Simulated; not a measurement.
## Electronic structure of CH$_{5}$B$_{2}$Cl (SMILES BB(C)Cl) in real space

Input file:

```
crystal:
  periodic: [false, false, false]
  atoms:
    - {symbol: B, position_ang: [-0.424069, 1.428270, -0.655028]}
    - {symbol: B, position_ang: [-0.072571, -0.170918, -0.394881]}
    - {symbol: C, position_ang: [0.360960, -0.925340, 0.894090]}
    - {symbol: Cl, position_ang: [-0.189349, -1.085695, -1.915395]}
    - {symbol: H, position_ang: [-1.549652, 1.836451, -0.598853]}
    - {symbol: H, position_ang: [0.420706, 2.220569, -0.962945]}
    - {symbol: H, position_ang: [-0.000589, -1.956025, 0.921330]}
    - {symbol: H, position_ang: [1.458560, -0.980338, 0.876987]}
    - {symbol: H, position_ang: [0.084403, -0.413275, 1.817795]}
basis:
  gaussian: {orbitals: def2-TZVPP}
hamiltonian: {xc: pbe0, dispersion: d4}
output: {orbitals: {seedname: orbitals}}
```

Launched as:

```sh
dft run in.yaml --threads 2 --pin off --events-out ev --progress --plain --max-ram 4352MiB
```

Geometry: PBE0-D4/def2-TZVP.

All numbers below come from RKS PBE0-D4/def2-TZVPP.

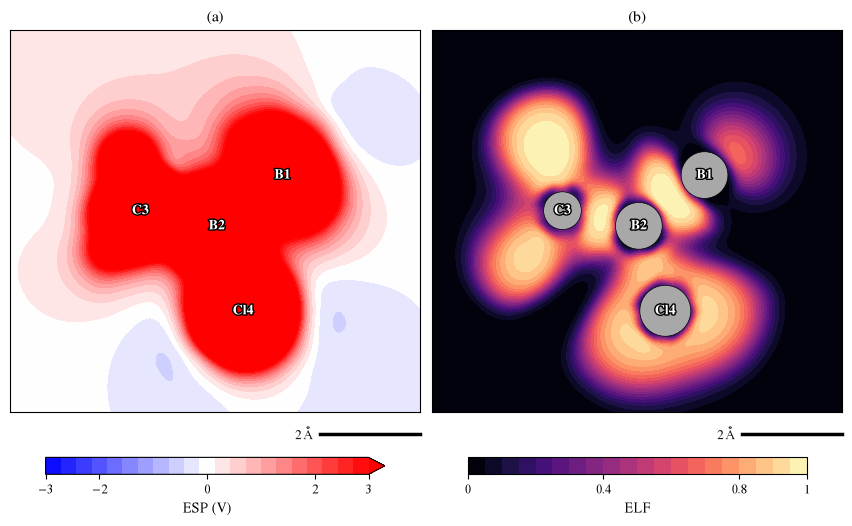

Figure 1. (a) electrostatic potential; (b) electron localisation function on the plane of atoms B1, B2 and C3. Grey discs cover the atomic cores in the ELF map.

What do the fields say about this system?

Answer. The plane passes through B, C and Cl nuclei. C–B (1.56 Å): the ELF peaks at about 0.95 between the atoms, as expected for a shared electron pair. B–B (1.66 Å): the ELF peaks at about 1 between the atoms: a shared electron pair. B–Cl (1.78 Å): the ELF peaks at about 0.90 between the atoms (a shared but strongly polarised pair). The ELF also peaks beside Cl4, away from the bonds: lone-pair regions. In this plane, outside the dense part of the molecule, the potential is most negative (−0.5 V) near Cl4.

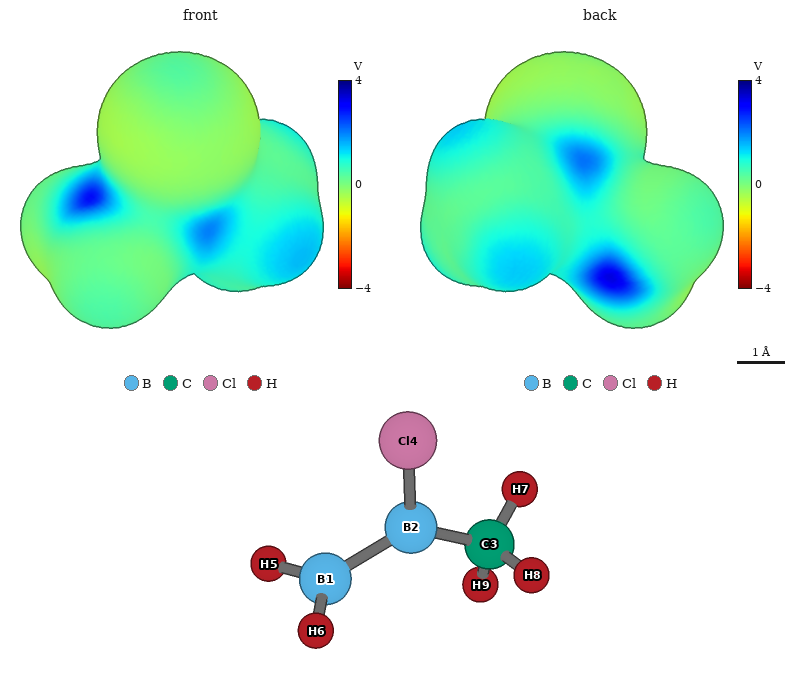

Figure 2. The molecular electrostatic potential painted on the density surface at 0.004 e/bohr³, seen from the front and from behind; the colour scale runs from red (negative) to blue (positive). The bare structure is drawn below in the same view.

Which sites attract a positive test charge, and which a negative one?

Answer. A positive charge is drawn to the negative regions and a negative charge to the positive ones. The most negative region (about −0.4 V, or −9 kcal/mol for a unit charge) lies over Cl4, the most positive (about +3.0 V, or +69 kcal/mol for a unit charge) over B1. Cl4 shows a σ-hole: about +0.4 V, or +9 kcal/mol for a unit charge at the tip opposite its bond, against about −0.3 V on its flanks.

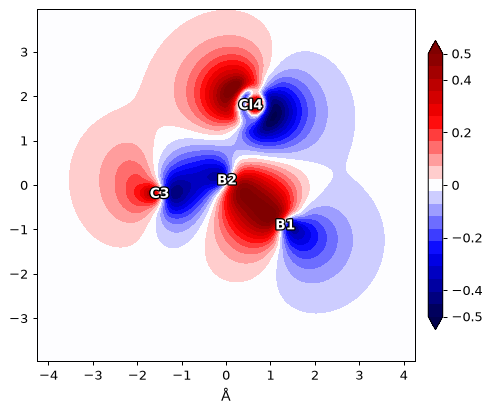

Figure 3. The HOMO on the plane of atoms B1, B2 and Cl4 (values in Å⁻³ᐟ²; the overall sign is arbitrary).

Describe this orbital and give its energy.

Answer. It lies mainly on Cl4 (about 40 %), B1 (about 20 %), B2 (about 20 %) and C3 (about 10 %). Its energy is −7.94 eV.

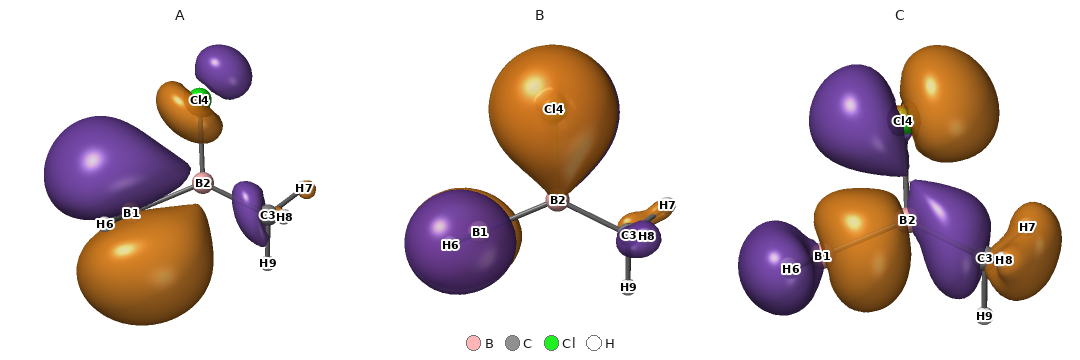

Figure 4. Three frontier orbitals at ±0.08 Å⁻³ᐟ² (orange and purple are the two phases), in no order.

Order the three orbitals by energy and name them.

Answer. B is the HOMO−1 (−9.41 eV). It lies mainly on Cl4 (about 65 %), B1 (about 15 %), H6 (about 10 %) and H5 (about 10 %). C is the HOMO (−7.94 eV). By Hirshfeld shares it lies mainly on Cl4 (about 40 %), B1 (about 20 %), B2 (about 20 %) and C3 (about 10 %). A is the LUMO (−1.85 eV). It lies mainly on B1 (about 65 %), B2 (about 10 %), H6 (about 5 %), H5 (about 5 %) and Cl4 (about 5 %).

What is the HOMO–LUMO gap?

Answer. 6.09 eV between the orbital energies.

Time and hardware: the PBE0-D4/def2-TZVPP single point behind this (9 atoms in its input) took 3.3 s (wall time) on 2 threads of Arm Neoverse V1. The host was shared with other jobs. The program was a development build.
